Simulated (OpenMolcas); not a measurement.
Spin-orbit calculation of CCl₃F (part 1 of 4)

- system: CCl₃F, SMILES FC(Cl)(Cl)Cl
- method: CASPT2/ANO-R1, sfX2C (OpenMolcas 26.06)

The geometry comes from this level: PBE0-D4/def2-TZVP.

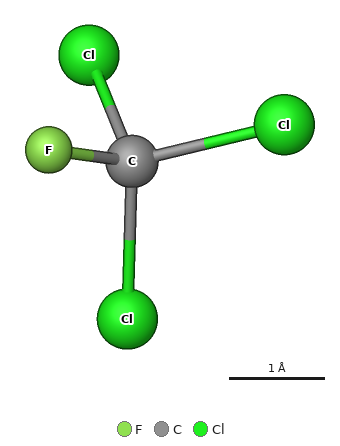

*The input geometry (ball-and-stick view, seen at a tilt).*

Bond lengths as drawn: C–Cl 1.76 Å and C–F 1.33 Å.

### The input
```
>>> EXPORT MOLCAS_PRINT=2

&GATEWAY
  Coord=mol.xyz
  Basis=ANO-R1
  Group=NoSym
  RICD
  AMFI
  AngMom=0.0 0.0 0.0

&SEWARD

&RASSCF
  FileOrb=$CurrDir/step2.RasOrb
  Spin=1
  Nactel=4 0 0
  Inactive=31
  Ras2=4
  OrbListing=Nothing

&CASPT2
  Imaginary=0.2
>>> COPY $Project.JobMix JOB001

&RASSCF
  FileOrb=$CurrDir/step2.RasOrb
  Spin=3
  Nactel=4 0 0
  Inactive=31
  Ras2=4
  OrbListing=Nothing

&CASPT2
  Imaginary=0.2
>>> COPY $Project.JobMix JOB002

&RASSI
  NrOfJobIphs=2 all
  SpinOrbit
  EJob
  SOCoupling=10
```

### File mol.xyz
```
5

F      0.911880    -0.820730     0.677360
C      0.044670    -0.040210     0.033190
Cl    -1.384510     0.157610     1.040990
Cl    -0.379970    -0.814480    -1.489160
Cl     0.807920     1.517810    -0.262390
```

Launched with:
```bash
export MOLCAS_MEM=1860
pymolcas step9.input > step9.log
```

### What the program printed
```
--- Start Module: gateway ---

                                              &GATEWAY

                       available to each process: 1.9 GB of memory, 1 thread

++    Symmetry information:
      ---------------------

                    Character Table for C1

                             E
                    a        1  x, y, xy, Rz, z, xz, Ry, yz, Rx, I
--

++    Basis set information:
      ----------------------

      Basis set label: F.ANO-R...3S2P1D.

      Electronic valence basis set:
      ------------------
      Associated Effective Charge   9.000000 au
      Associated Actual Charge      9.000000 au
      Nuclear Model: Finite nucleus - Gaussian distribution
        Gaussian exponent, Xi/bohr**(-2):  5.35469E+08

      Shell  nPrim  nBasis  Cartesian Spherical Contaminant
         s      13       3        X
         p       8       2        X
         d       4       1                 X

      Basis set label: C.ANO-R...3S2P1D.

      Electronic valence basis set:
      ------------------
      Associated Effective Charge   6.000000 au
      Associated Actual Charge      6.000000 au
      Nuclear Model: Finite nucleus - Gaussian distribution
        Gaussian exponent, Xi/bohr**(-2):  6.80775E+08

      Shell  nPrim  nBasis  Cartesian Spherical Contaminant
         s      12       3        X
         p       7       2        X
         d       3       1                 X

      Basis set label: CL.ANO-R...4S3P1D.

      Electronic valence basis set:
      ------------------
      Associated Effective Charge  17.000000 au
      Associated Actual Charge     17.000000 au
      Nuclear Model: Finite nucleus - Gaussian distribution
        Gaussian exponent, Xi/bohr**(-2):  3.84638E+08

      Shell  nPrim  nBasis  Cartesian Spherical Contaminant
         s      17       4        X
         p      11       3        X
         d       7       1                 X
--

++    Molecular structure info:
      -------------------------

                    ************************************************
                    **** Cartesian Coordinates / bohr, angstrom ****
                    ************************************************

     Center  Label                x              y              z                     x              y              z
        1      F1               1.723203      -1.550955       1.280025              0.911880      -0.820730       0.677360
        2      C2               0.084414      -0.075986       0.062720              0.044670      -0.040210       0.033190
        3      CL3             -2.616345       0.297840       1.967186             -1.384510       0.157610       1.040990
        4      CL4             -0.718039      -1.539144      -2.814105             -0.379970      -0.814480      -1.489160
        5      CL5              1.526748       2.868245      -0.495845              0.807920       1.517810      -0.262390

                    ***************************************
                    *    InterNuclear Distances / bohr    *
                    ***************************************

               1 F1            2 C2            3 CL3           4 CL4           5 CL5
    1 F1       0.000000
    2 C2       2.518530        0.000000
    3 CL3      4.766751        3.325783        0.000000
    4 CL4      4.766729        3.325791        5.462491        0.000000
    5 CL5      4.766722        3.325781        5.462483        5.462461        0.000000

                    *******************************************
                    *    InterNuclear Distances / angstrom    *
                    *******************************************

               1 F1            2 C2            3 CL3           4 CL4           5 CL5
    1 F1       0.000000
    2 C2       1.332749        0.000000
    3 CL3      2.522456        1.759929        0.000000
    4 CL4      2.522444        1.759933        2.890626        0.000000
    5 CL5      2.522441        1.759927        2.890622        2.890610        0.000000
--

            Nuclear Potential Energy            368.46094866 au

--- Stop Module: gateway /rc=_RC_ALL_IS_WELL_ ---
--- Module gateway spent 1 second ---

--- Start Module: seward ---

                                              &SEWARD

                       available to each process: 1.9 GB of memory, 1 thread

               SEWARD will generate:
                  Multipole Moment integrals up to order  2
                  Kinetic Energy integrals
                  Nuclear Attraction integrals (finite nuclei - Gaussian type)
                  One-Electron Hamiltonian integrals
                  Velocity integrals
                  Relativistic X2C integrals
                  Orbital angular momentum around (  0.0000   0.0000   0.0000 )
                  Velocity quadrupole around ( -0.2168   0.1951  -0.1610 )
                  Atomic mean-field integrals
                  RI decomposed two-electron repulsion integrals stored Cholesky style
                   - acCD auxiliary basis
                   - CD Threshold:   1.00E-04

                   Integrals are discarded if absolute value <: 1.00E-14
                   Integral cutoff threshold is set to       <: 1.00E-16

            Nuclear Potential Energy            368.46094866 au

      Basis set specifications :
      Symmetry species         a
      Basis functions           82

--- Stop Module: seward /rc=_RC_ALL_IS_WELL_ ---
--- Module seward spent 5 seconds ---

--- Start Module: rasscf ---

                                              &RASSCF

                       available to each process: 1.9 GB of memory, 1 thread

      Header of the ONEINT file:
      --------------------------

      OrdInt status: non-squared

      Cartesian coordinates in angstrom:
      -----------------------------------------------------
      No.  Label        X            Y            Z
      -----------------------------------------------------
       1   F1         0.91188000  -0.82073000   0.67736000
       2   C2         0.04467000  -0.04021000   0.03319000
       3   CL3       -1.38451000   0.15761000   1.04099000
       4   CL4       -0.37997000  -0.81448000  -1.48916000
       5   CL5        0.80792000   1.51781000  -0.26239000
      -----------------------------------------------------
      Nuclear repulsion energy =  368.46094866

++    Wave function specifications:
      -----------------------------

      Number of closed shell electrons          62
      Number of electrons in active shells       4
      Max number of holes in RAS1 space          0
      Max nr of electrons in RAS3 space          0
      Number of inactive orbitals               31
      Number of active orbitals                  4
      Number of secondary orbitals              47
      Spin quantum number                      0.0
      State symmetry                             1
--

++    Orbital specifications:
      -----------------------

      Symmetry species                           1
                                                 a
      Frozen orbitals                            0
      Inactive orbitals                         31
      Active orbitals                            4
      RAS1 orbitals                              0
      RAS2 orbitals                              4
      RAS3 orbitals                              0
      Secondary orbitals                        47
      Deleted orbitals                           0
      Number of basis functions                 82
--

++    CI expansion specifications:
      ----------------------------

      Number of CSFs                            20
      Number of spin combinations               21
      Number of determinants                    36
      Number of root(s) required                 1
      Root chosen for geometry opt.              1
      CI root used                               1

      highest root included in the CI            1
      max. size of the explicit Hamiltonian     20
--

++    Optimization specifications:
      ----------------------------

      RASSCF algorithm: LK RI/DF
      Maximum number of macro iterations       200
      Maximum number of SX iterations          100
      Threshold for RASSCF energy            1.000E-08
      Threshold for max MO rotation          1.000E-01
      Threshold for max BLB element          1.000E-04
      Level shift parameter                  5.000E-01
      Make Quasi-Newton update
--

      The MO-coefficients are taken from the file:
      step2.RasOrb
      Title: RASSCF average (pseudo-natural) orbitals

      Total molecular charge    0.00

      ************************************************************************************************************************
      *                                            Wave function control section                                             *
      ************************************************************************************************************************

                                         RASSCF iterations: Energy and convergence statistics
                                         ----------------------------------------------------

          iter iter root      energy       change     param      element    value   shift minimum  type update hh:mm:ss
 Nr of preliminary CI iterations:   1
      Total energies have been shifted. Add                -1000.00 au
        1   1    4    1  -520.24157923    0.00E+00  -5.79E-05   21  35 1  6.63E-06   0.00   0.00    SX    NO    0:00:00
        2   1    4    1  -520.24157923   -1.32E-09  -4.74E-05   21  35 1  3.24E-06   0.00   0.00    SX    NO    0:00:00
        3   1    3    1  -520.24157923   -5.53E-10  -3.90E-05   21  35 1  2.23E-06   0.00   0.00    SX    NO    0:00:00
        4   1    3    1  -520.24157923   -3.50E-10  -3.25E-05   21  35 1  1.83E-06   0.00   0.00    SX    NO    0:00:00
      Convergence after  4 iterations
        5   1    3    1  -520.24157923   -2.42E-10  -3.25E-05   21  35 1  1.51E-06   0.00   0.00    SX    NO    0:00:00

      ************************************************************************************************************************
                                                      Wave function printout:
                       occupation of active orbitals, and spin coupling of open shells (u,d: Spin up or down)
      ************************************************************************************************************************

      Note: transformation to natural orbitals
      has been made, which may change the order of the CSFs.

      printout of CI-coefficients larger than  0.05 for root  1
      energy=   -1520.241579
      conf/sym  1111     Coeff  Weight
             1  2200  -0.98884 0.97780
            12  0220   0.09935 0.00987
            15  uudd   0.07898 0.00624

      Natural orbitals and occupation numbers for root  1
      sym 1:   1.970492   1.984847   0.030024   0.014637

      ************************************************************************************************************************
      *                                                    Final results                                                     *
      ************************************************************************************************************************

++    Final optimization conditions:
      ------------------------------

      Average CI energy                           -1520.24157923
      RASSCF energy for state  1                  -1520.24157923
      Super-CI energy                                -0.00000000
      RASSCF energy change                           -0.00000000
      Max change in MO coefficients               4.633E-05
      Max non-diagonal density matrix element    -3.253E-05
      Maximum BLB matrix element                  1.509E-06
      (orbital pair  21,  35 in symmetry   1)
      Norm of electronic gradient            3.215E-06
--

      Final state energy(ies):
      ------------------------

::    RASSCF root number  1 Total energy:  -1520.24157923
      Von Neumann Entropy (Root   1) =  0.17488

      Mulliken population analysis for root number:  1
      -----------------------------------------------

++    Molecular charges:
      ------------------

      Mulliken charges per centre
      ---------------------------

                F1      C2      CL3     CL4     CL5
      Total    9.1930  5.7277 17.0316 17.0160 17.0316

      N-E     -0.1930  0.2723 -0.0316 -0.0160 -0.0316

      Total electronic charge=   66.000000

      Total            charge=   -0.000000
--

      Expectation values of various properties for root number:  1
      -----------------------------------------------------------

++    Molecular properties:
      ---------------------

      Charge (e):
                      =   -0.0000
      Dipole Moment (debye):
      Origin of the operator (angstrom)=   -0.1147    0.1032   -0.0852
                   X= -3.9001E-01               Y=  2.6220E-01               Z= -3.8241E-01           Total=  6.0588E-01
      Quadrupole Moment (debye*angstrom):
      Origin of the operator (angstrom)=   -0.1147    0.1032   -0.0852
                  XX= -4.7753E+01              XY=  1.0318E+00              XZ= -7.8961E-01              YY= -4.7447E+01
                  YZ=  8.9641E-01              ZZ= -4.7036E+01
      In traceless form (debye*angstrom)
                  XX= -5.1110E-01              XY=  1.5477E+00              XZ= -1.1844E+00              YY= -5.3036E-02
                  YZ=  1.3446E+00              ZZ=  5.6413E-01
--

      LoProp population analysis for root number:  1
      -----------------------------------------------

++    LoProp analysis:
      ----------------

++    Static properties:
      ------------------

      LoProp Charges per center

                   F1       C2       CL3      CL4      CL5
      Nuclear      9.0000   6.0000  17.0000  17.0000  17.0000
      Electronic  -9.2285  -5.7187 -17.0209 -17.0110 -17.0209

      Total       -0.2285   0.2813  -0.0209  -0.0110  -0.0209
--

      Natural Bond Order analysis for root number:  1
```

Run time: the OpenMolcas run behind this (5 atoms in its input) took 23 s of wall time on one thread of Arm Neoverse N1. The host was shared with other jobs, which can slow a run.
